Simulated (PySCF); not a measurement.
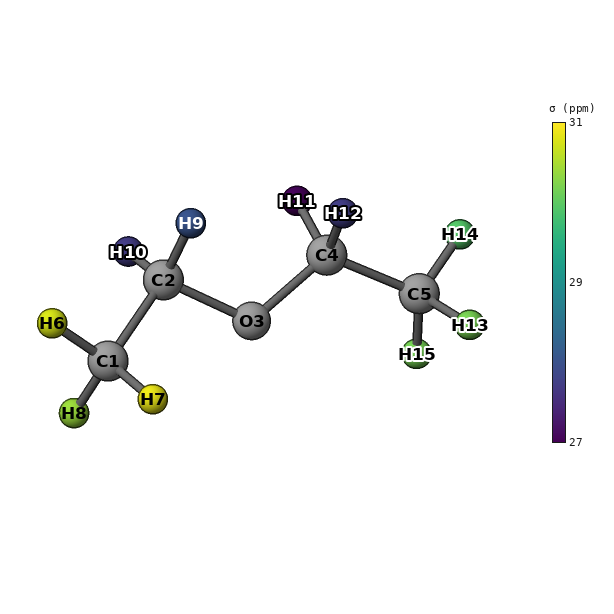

Atoms are coloured by their isotropic NMR shieldings (H only, the others grey). Geometry: a frame of a GFN2-xTB molecular-dynamics simulation, not a minimum. Level of theory: GIAO PBE0/pcSseg-1 NMR shielding, non-relativistic, gas phase (PySCF 2.14.0).

Question: Which H atom is the most shielded (lowest chemical shift)?

Answer: H7 (30.87 ppm).

Question: Which H atom is the least shielded (highest chemical shift)?

Answer: H11 (27.06 ppm).

Question: How wide is the range of H shifts?

Answer: 3.81 ppm.

List the isotropic NMR shieldings of the H atoms.

```json
{"atom": "H6", "σ (ppm)": "30.74"}
{"atom": "H7", "σ (ppm)": "30.87"}
{"atom": "H8", "σ (ppm)": "30.40"}
{"atom": "H9", "σ (ppm)": "28.04"}
{"atom": "H10", "σ (ppm)": "27.72"}
{"atom": "H11", "σ (ppm)": "27.06"}
{"atom": "H12", "σ (ppm)": "27.74"}
{"atom": "H13", "σ (ppm)": "30.18"}
{"atom": "H14", "σ (ppm)": "29.93"}
{"atom": "H15", "σ (ppm)": "30.17"}
```

The PBE0/pcSseg-1 NMR shielding run behind this (15 atoms in its input) took 24 s (wall time) on one thread (processor not recorded).
